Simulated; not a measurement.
# Li$_{4}$Se$_{2}$: single-point calculation

Li$_{4}$Se$_{2}$, multiplicity 5, computed with UKS PBE with 10 % exact exchange/def2-TZVP.

The geometry comes from this level: PBE0-D4/def2-SVP.

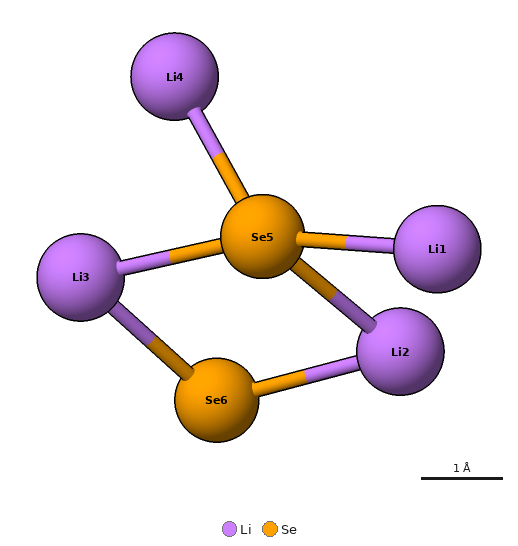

*The input geometry (ball-and-stick view, seen at a tilt; atoms are numbered from 1 in the order of the input). Sticks mark near contacts.*

Input:
```yaml
crystal:
  periodic: [false, false, false]
  atoms:
    - {symbol: Li, position_ang: [2.461195, 0.927874, 1.090678]}
    - {symbol: Li, position_ang: [0.876110, 1.610661, -1.036429]}
    - {symbol: Li, position_ang: [-1.352899, -1.777688, -0.469764]}
    - {symbol: Li, position_ang: [-1.657057, -0.481186, 1.948858]}
    - {symbol: Se, position_ang: [0.394174, -0.303220, 0.591783]}
    - {symbol: Se, position_ang: [-0.721523, 0.023570, -2.125127]}
basis:
  gaussian: {orbitals: def2-TZVP, initial_orbitals: start.molden}
magnetization: {spin_polarized: true, initial_magnetization: 4}
hamiltonian: {xc: {text: "exchange = 0.90*pbe_x + 0.10*exact_x\ncorrelation = pbe_c"}}
scf: {omitted_lower_state_checks: [starts]}
output: {orbitals: {seedname: orbitals}}
```

Launch command:
```bash
dft run in.yaml --threads 4 --pin off --events-out ev --progress --plain --max-ram 3916MiB
```

Output:
```
Functional definition: unnamed
  exchange = 0.90*pbe_x + 0.10*exact_x
  correlation = pbe_c
these checks for a lower state are left out or cut short: starts
1252 factors; integrals over basis functions are off by at most 7.0e-4 eV
mean field evaluation 1: about -131499.3917 eV, gradient 5.2e0 eV
mean field evaluation 2: about -131499.4377 eV, gradient 1.3e-1 eV
mean field evaluation 4: about -131499.4814 eV, gradient 1.4e-2 eV
mean field evaluation 8: about -131499.4814 eV, gradient 6.0e-5 eV
mean field -131499.48144584 eV, -4832.5168095846 hartree, gradient 4.6e-6 eV, S^2 6.005591; 0 other end points of the search recorded, 0 dependent functions left out
reference -131499.48149895 eV, -4832.5168115365 hartree; 42, 38 occupied and 110, 114 virtual orbitals, 1252 factors
Total energy: -131499.48149895 eV, -4832.5168115365 hartree
Checks for a lower state left out: starts
```

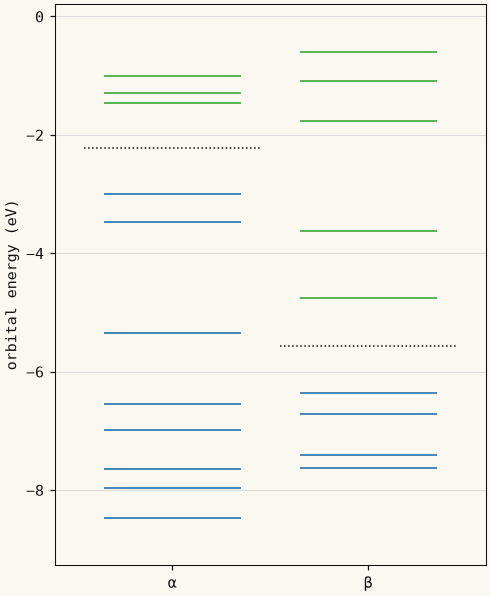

*Orbital energies near the frontier for α and β spins; the dotted line parts filled from empty levels, and levels within 0.02 eV of each other stand side by side.*

α: highest filled −3.00 eV, lowest empty −1.46 eV, 1.54 eV apart; β: highest filled −6.37 eV, lowest empty −4.75 eV, 1.62 eV apart.

Summary:

| quantity | value |
| --- | --- |
| outcome | converged |
| total energy | −131499.4815 eV |
| ⟨S²⟩ | 6.006 |
| SCF solution under orbital rotations | stable |
| HOMO (either spin) | −3.00 eV |
| LUMO (either spin) | −4.75 eV |
| hardware | 4 threads of Arm Neoverse N1, 77 GiB of memory available, shared host |
| wall time | 9 s (CPU time 34 s) |
| peak memory | 0.56 GiB |
